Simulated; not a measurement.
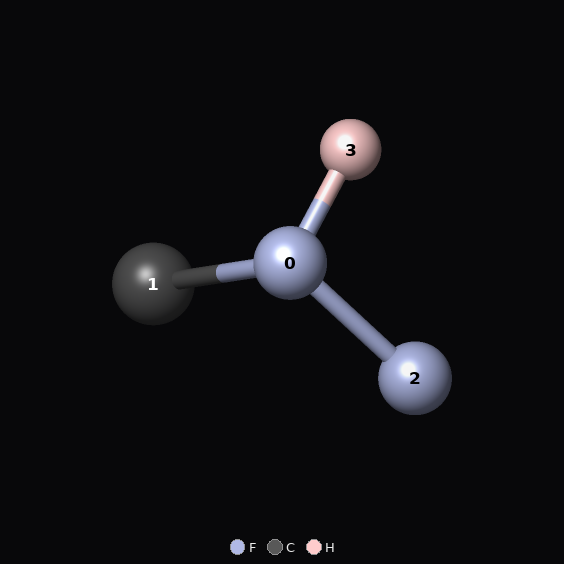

The structure as it stands in the input. Atoms are numbered from 0, in the order of the input.

Input file:

```yaml
crystal:
  periodic: [false, false, false]
  atoms:
    - {symbol: F, position_ang: [0.053989, 0.097958, 0.463118]}
    - {symbol: C, position_ang: [-1.218126, 0.294721, -0.214470]}
    - {symbol: F, position_ang: [0.397077, -0.954006, -0.001276]}
    - {symbol: H, position_ang: [0.573900, 0.655517, -0.033792]}
basis:
  gaussian: {orbitals: def2-SVPD}
total_charge: -1
hamiltonian: {xc: pbe, dispersion: d4}
relax: {f_tol: 0.03, max_steps: 250}
```

It was started with:

```sh
dft run in.yaml --threads 2 --pin off --events-out ev --progress --plain --max-ram 4352MiB
```

Result (its end):

```
mean field -6474.71237260 eV, -237.9412909755 hartree, gradient 1.3e-5 eV, S^2 0.000000; 1 other end points of the search recorded, 0 dependent functions left out
the calculation of the forces begins
reference -6474.71240390 eV, -237.9412921258 hartree; 13, 13 occupied and 61, 61 virtual orbitals, 603 factors
Total energy: -6474.75074877 eV, -237.9427012736 hartree
Atom 0 at    -0.090228     0.508454     1.255151 Å, force    -0.001362    -0.004900    -0.014488 eV/Å
Atom 1 at    -0.505042     0.112919    -0.119198 Å, force     0.001456    -0.008528     0.010897 eV/Å
Atom 2 at     0.127995    -1.230835    -0.223302 Å, force    -0.003564     0.014573     0.002056 eV/Å
Atom 3 at     0.274115     0.703652    -0.699072 Å, force     0.003470    -0.001146     0.001534 eV/Å
Dipole moment:     0.403450    -0.021557     0.084871 e Å
```

Timing: the calculation behind this (4 atoms in its input) took 8.5 s of wall time on 2 threads of AMD EPYC 7B13. The host was shared with other jobs. The program was a development build.
